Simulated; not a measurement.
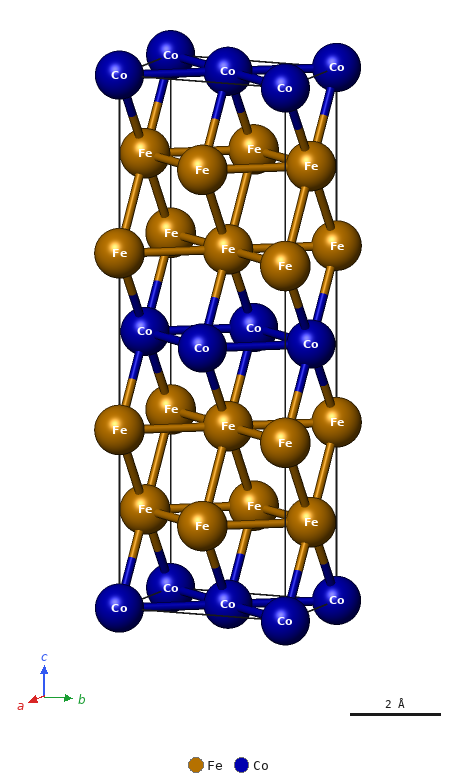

Fig. 1: The input geometry (ball-and-stick view of the cell 4 times as large as that of the calculation, set on its symmetry axes, seen slightly off an axis). An atom can appear more than once, as a periodic image.

**Run report: Fe2Co, phonon calculation**

The run: phonon calculation of Fe2Co (3 atoms in the cell). Method and program: DFT PBE, scalar-relativistic, plane waves, PAW.

The structure was made by a generator, so it may or may not be a known phase. The run did not end well.

**What the program printed**
```
Warning: crystal.symmetry: narrowed to the stabiliser of the run's FFT grids — unitary ops 8 → 2. A phonons.method: dfpt run fills in the rows of the dynamical matrix that it does not solve by its symmetry operations, which is exact only for operations that map its FFT grids onto themselves: filled in by any other, the frequencies could depend on the order in which like atoms are typed, or, by more than the grids' own error, on where the crystal sits among the grids' points. Excluded: 6 operations. The run can therefore solve more perturbations, solve them on more k-points, or both, and cost more. What has been solved is averaged at the end over the group as it would stand without this narrowing, so modes that an excluded operation of that group ties stay degenerate at the zone centre, at a listed wavevector and on phonons.qmesh. The frequencies solved at two wavevectors that only an excluded operation relates can part slightly; on phonons.qmesh the dispersion is of the mean of their matrices. The dense grid has 45×45×18 points. For the rotation: 6 operations, which mix axes that have unlike numbers of points; another cutoff seldom mends that. The grid is laid along the cell's vectors as typed: typing the cell on vectors that the crystal's rotations map onto one another may mend it. phonons.method: fd is no sure way round: it reduces its displacements by the same operations, its group is not narrowed and it draws no notice of that. dft run --dry-run shows the grid and draws this notice; the count of symmetry operations that it prints for the crystal is that of the run's own SCF. More: phonons.method in the input reference, under Limitations
Engine: dft, x86_64-unknown-linux-gnu
Pseudopotentials: kind: paw
Pseudopotential: Fe, paw, valence charge 16, recommended cutoff 420 eV (normal), Fe.paw
Pseudopotential: Co, paw, valence charge 17, recommended cutoff 420 eV (normal), Co.paw
Functional definition: PBE
  parameter kappa = 0.804
  parameter beta = 0.06672455060314922
  exchange = pbe_x(kappa = kappa, mu = beta*pi^2/3)
  correlation = pbe_c(beta = beta)
Crystal: 3 atoms, lattice volume = 34.548 Å³
Basis set: ecut = 420 eV, 667 PW (Γ), exchange–correlation on 90×90×36 points (8 copies of the dense FFT grid, shifted against one another)
Bands: 35, of which v1, the nominal top of the filled ones, is band 25 counted from 1 (24 counted from 0)
Symmetry: 8 space group operations
Space group: Fmmm (ITA 69), of the structure as read, at distance tolerance 3.3e-5 Å
Magnetic group: BNS 69.521 (UNI 619), of the structure as read, at distance tolerance 3.3e-5 Å
k-points: 1166 of 8000
Non-local potential: Fe, projectors of the file, l = 0: 3, l = 1: 2, l = 2: 3, l = 3: 1
Non-local potential: Co, projectors of the file, l = 0: 3, l = 1: 2, l = 2: 3, l = 3: 1
PAW form: soft (Blöchl's): semilocal exchange-correlation on the pseudo side does not see the compensation charge
PAW one-centre angular grid: Fe, 590 points (default); XC on 64 Gauss nodes
PAW one-centre angular grid: Co, 590 points (default); XC on 64 Gauss nodes
Initial density: superposition of atomic densities (chi_scale 0.1, normalization cell)
Starting moments: Σ|m| = 7.69 μB on 3 of 3 sites
Initial wavefunctions: pseudopotential atomic-orbital guess
Functional: x = pbe(κ = 0.804, μ = 0.2195149727645171), c = pbe(β = 0.06672455060314922)
SCF 1 converged in 14 iterations: F = -14087.195186 eV  dr2 = 3.60e-8
  greatest PAW one-centre occupation: 1.002 electrons in one spin orbital (limit 2), on the Fe atom at site 1 (counted from 0), in its partial waves of l = 1
a single point of the input's cell can leave the moments in the input for a lower state (scf.lower_state_search): this run first made a single point of its cell. This run's own SCFs start from the density of the state that the single point found, with the moments in the input. The single point stayed on the moments in the input.
k-points: 4004 of 8000 (irreducible under 1 space group operation, time reversal used)
Initial density: read from a saved state, or passed on in memory by an earlier SCF of this step, an earlier step, the calling program or the single point that the run made first
Stability of the state it starts from, as read at its close in the collinear treatment: not read negative (Ritz values of 1 − χ₀K, real part plus size of imaginary part, from 0.64 to 0.99, by its mixing steps under the symmetry group of the SCF that read it); its run was given moments
Starting moments: Σ|m| = 7.69 μB on 3 of 3 sites; this step starts from the density that it was given
iter 1 solved again at ethr=2.92e-9 eV; its pass at ethr=3.10e-3 eV (dr2=1.43e-6 eV) is discarded
SCF iter   1: F=—  HF=-14087.195186 eV  |F-HF|=—  |Δ(HF+E_count)|=         —  Δρ=1.01e-6 (↑1.01e-6 ↓9.05e-7)  dr2=1.10e-9  dr2_m=1.83e-11  M=6.828 μB ∫|m|=7.240 μB  β_m=0.65  ethr=2.92e-9  ⟨swp⟩=4.0  Hψ=1879815  notcnv=0
preconditioner: auto → none  [metal: Δε(μ)=0.000 eV  Ē_g=9.355 eV  σ=0.200 eV  W_gap=0.00  n_scr=2 (ndim 8)  ℏωp=31.6 eV  f_vac=0.000  D(μ)=2.00/eV (n_scr^D=24)]
SCF iter   2: F=—  HF=-14087.195186 eV  |F-HF|=—  |Δ(HF+E_count)|=   1.54e-8  Δρ=1.84e-6 (↑1.84e-6 ↓1.12e-6)  dr2=4.14e-9  dr2_m=1.06e-10  M=6.828 μB ∫|m|=7.240 μB  β_m=0.30  ethr=2.24e-12  ⟨swp⟩=2.4  Hψ=493222  notcnv=0
SCF iter   3: F=—  HF=-14087.195186 eV  |F-HF|=—  |Δ(HF+E_count)|=  6.75e-10  Δρ=2.35e-7 (↑2.35e-7 ↓1.50e-7)  dr2=1.73e-11  dr2_m=6.64e-12  M=6.828 μB ∫|m|=7.240 μB  β_m=0.51  ethr=2.24e-12  ⟨swp⟩=2.3  Hψ=435653  notcnv=0
SCF iter   4: F=—  HF=-14087.195186 eV  |F-HF|=—  |Δ(HF+E_count)|=    0.00e0  Δρ=1.28e-7 (↑6.42e-8 ↓1.28e-7)  dr2=4.68e-12  dr2_m=2.10e-12  M=6.828 μB ∫|m|=7.240 μB  β_m=0.58  ethr=1.00e-12  ⟨swp⟩=1.0  Hψ=280280  notcnv=0
SCF iter   5: F=—  HF=-14087.195186 eV  |F-HF|=—  |Δ(HF+E_count)|=  3.64e-12  Δρ=1.42e-7 (↑8.00e-8 ↓1.42e-7)  dr2=8.37e-12  dr2_m=7.65e-13  M=6.828 μB ∫|m|=7.240 μB  β_m=0.54  ethr=1.00e-12  ⟨swp⟩=1.0  Hψ=280280  notcnv=0
SCF iter   6: F=—  HF=-14087.195186 eV  |F-HF|=—  |Δ(HF+E_count)|=  3.64e-12  Δρ=4.17e-8 (↑4.17e-8 ↓3.37e-8)  dr2=7.77e-13  dr2_m=3.37e-13  M=6.828 μB ∫|m|=7.240 μB  β_m=0.63  ethr=1.00e-12  ⟨swp⟩=1.0  Hψ=280280  notcnv=0
SCF iter   7: F=—  HF=-14087.195186 eV  |F-HF|=—  |Δ(HF+E_count)|=  3.64e-12  Δρ=1.68e-7 (↑3.88e-8 ↓1.68e-7)  dr2=1.67e-11  dr2_m=1.70e-12  M=6.828 μB ∫|m|=7.240 μB  β_m=0.71  ethr=1.00e-12  ⟨swp⟩=1.0  Hψ=280280  notcnv=0
SCF iter   8: F=-14087.195186 eV  HF=-14087.195186 eV  |F-HF|=5.46e-12  |Δ(HF+E_count)|=  3.64e-12  Δρ=7.77e-8 (↑1.89e-8 ↓7.77e-8)  dr2=3.88e-12  dr2_m=3.40e-13  M=6.828 μB ∫|m|=7.240 μB  ethr=1.00e-12  ⟨swp⟩=3.0  Hψ=824466  notcnv=0
SCF 2 converged in 8 iterations: F = -14087.195186 eV  dr2 = 3.88e-12
Step stopped at a memory limit. What follows is not a result of the run: it is the report of the last solve that finished, which converged after 8 SCF iterations.
Magnetization: 6.8280 μB (27.9140 up, 21.0860 down)
Absolute magnetization: 7.2410 μB (∫|ρ↑−ρ↓|, with the PAW one-centre terms)
Spin contamination: 0.1276 ħ² per cell (⟨S²⟩ above its minimum at these occupations)
Per-site moments (μB) at R_I (Å): [(2.5530921152649433, 1.0115720944773), (2.5530921152649424, 1.0115720944773), (1.8838444060405202, 1.0115720944773)]
Free energy (F): -14087.195186 eV
Harris-Foulkes:  -14087.195186 eV  (|F-HF|=5.46e-12)
Internal energy: -14087.155176 eV  (E = F + TS)
E sigma→0 (E₀):  -14087.175181 eV
Entropy (-TS):   -0.040010 eV (-13.337 meV/atom)
Fermi energy:    18.179669 eV
--- Per-component energies (eV) ---
  E_band       = -695.959791
  E_kinetic    = 1151.254895
  E_local      = -7094.421799  (includes V_loc(G=0)·N_el)
  E_nonlocal   = 893.427694
  E_hartree    = 2974.318194
  E_xc         = -393.815956
  E_vxc        = -507.470457  (∫ρ·V_xc dr)
  E_paw        = -4248.833757  (= ΣΔE_a)
  E_vpaw       = -1087.387985  (= ΣTr[D̂ρ^β])
  E_aug_tail   = 0.001438  (compensation charges beyond the density's cutoff)
  E_ewald      = -7369.085885
  E_smearing   = -0.040010  (= −TS)
  E_closure    = 0.000000  (closes the sum)
  Σ components = -14087.195186   (vs F -14087.195186, Δ=0.00e0)
--- Band table (eV; the first three rows and the last of 8008) ---
  k-point 0 ↑: bands = ["-78.3003", "-70.1406", "-70.1058", "-41.5042", "-41.4677", "-41.4574", "-36.3051", "-36.1151", "-36.0552", "-35.9934", "-35.9335", "-35.9327", "9.3934", "12.6012", "12.6887", "14.5412", "14.8729", "15.4128", "15.4240", "15.5403", "15.6899", "15.8902", "16.2294", "16.2909", "16.8017", "16.8108", "16.8977", "16.9573", "17.1441", "17.4357", "29.4531", "29.6121", "37.2150", "37.2728", "39.0727"]
  k-point 1 ↑: bands = ["-78.2998", "-70.1395", "-70.1051", "-41.5037", "-41.4703", "-41.4596", "-36.3034", "-36.1173", "-36.0563", "-35.9969", "-35.9373", "-35.9367", "9.4732", "12.6236", "12.7793", "14.5455", "14.8781", "15.4073", "15.4134", "15.5561", "15.5787", "15.7616", "16.2555", "16.2853", "16.7758", "16.7982", "16.9050", "16.9955", "17.2767", "17.5672", "29.2140", "29.9468", "36.5588", "36.8385", "38.5131"]
  k-point 2 ↑: bands = ["-78.2981", "-70.1362", "-70.1031", "-41.5021", "-41.4817", "-41.4622", "-36.2986", "-36.1242", "-36.0603", "-36.0091", "-35.9470", "-35.9464", "9.7097", "12.7307", "12.9952", "14.5523", "14.8809", "15.2585", "15.3546", "15.4595", "15.5539", "15.6512", "16.2166", "16.2890", "16.7272", "16.7886", "16.9187", "17.0487", "17.5398", "17.9619", "29.0022", "30.4456", "34.9232", "35.4630", "37.9845"]
  k-point 4003 ↓: bands = ["-75.9648", "-67.0790", "-67.0789", "-39.3929", "-39.2596", "-39.1884", "-33.3946", "-33.3930", "-33.1878", "-33.1864", "-33.0506", "-33.0500", "14.2440", "14.5533", "14.8658", "15.9879", "16.2780", "16.6109", "16.9311", "17.0597", "18.3882", "18.5123", "18.7838", "19.6333", "19.7344", "19.9469", "20.1998", "20.3650", "21.2714", "21.7840", "26.2410", "27.5509", "28.0819", "32.2737", "32.5813"]
End of that report.
Error: memory limit exceeded: the `dfpt response` phase needs 9.17 GiB against the run's memory maximum of 8.00 GiB; largest carriers: scf state 2.83 GiB, retained responses 2.20 GiB, fixed right-hand sides 2.11 GiB, frozen projections 1.17 GiB, unmodelled-tail allowance 0.36 GiB; wavefunction blocks cannot be spilled: a `phonons` calculation is not among those that spill (`scf`, `evaluate`, and `md` and `relax` at a fixed cell)
with nothing else changed it takes a maximum of at least 9.18 GiB, with nothing to spare, and 10.09 GiB leaves up to a tenth: --max-ram 10.09GiB where that set the maximum, else more of the term that did, and with no share typed, where 10.09 GiB is over 0.88 of the host's memory or its container's limit, a share of 0.88 or more that holds the maximum too (--max-ram-frac F), where one does; The budget is ten elevenths of this run's memory maximum, which was set by `override`, `--max-ram`. Only more of that lifts it, as far as the next of its terms, where there is one: `probe`, the memory found free on the host or within its container's limit (plus what this process already holds); `hard-limit-fraction`, `--max-ram-frac`'s share of the host's memory or its container's limit, at most the whole. Or run on fewer --threads (every phase holds memory for each worker), or reduce the deck (k-points, bands, cutoff, basis.xc_grid; a resume cannot: its deck is fixed); --dry-run prints the memory plan (there is none under scf.eigensolver.kind: dense, nor of a phonons: deck that is refused for the q-mesh of its integrals; under relax.cell it leaves out what runs after the relaxation; the manual's page Python interface lists what else it leaves out, under The engine at run.memory_plan())
```

The run was set up as follows.

**Input file**
```yaml
crystal:
  lattice:
    - [0.0, 2.0189550628, 6.0325216269]
    - [1.4183104082, 0.0, 6.0325216269]
    - [1.4183104082, 2.0189550628, 0.0]
  atoms:
    - { symbol: Fe, position: [0.6658127272, 0.6658127272, 0.3341872728], spin: 2.81 }
    - { symbol: Fe, position: [0.3341872728, 0.3341872728, 0.6658127272], spin: 2.81 }
    - { symbol: Co, position: [0.0, 0.0, 0.0], spin: 2.07 }
basis:
  ecutwfc: 420
kpoints:
  mp_grid: { grid: [20, 20, 20] }
hamiltonian:
  xc: pbe
scf:
  occupations: { method: gaussian, width: 0.2 }
output:
  eigenvalues: true
  populations: true
magnetization:
  spin_polarized: true
phonons:
  method: dfpt
  eigenvectors: true
```

Launch command:
```bash
dft run input.yaml --threads 4 --pin off --max-ram 8192MiB --backend cpu --events-out ev --progress --plain --runs-dir out
```

**Outcome**

| quantity | value |
| --- | --- |
| outcome | ended with an error |
| space group (tolerance 0.01 Å) | Fmmm (69) |
| hardware | 4 threads of Intel Xeon @ 2.50GHz (Skylake/Cascade Lake), 189 GiB of memory available, shared host |
| wall time | 8.7 min (CPU time 30 min) |
| peak memory | 6.1 GiB |

**What went wrong**

The run ended with an error: “memory limit exceeded: the `dfpt response` phase needs 9.17 GiB against the run's memory maximum of 8.00 GiB; largest carriers: scf state 2.83 GiB, retained responses 2.20 GiB, fixed right-hand sides 2.11 GiB, frozen projections 1.17 GiB, unmodelled-tail allowance 0.36 GiB …” Results for this metal are sensitive to the k-point mesh.
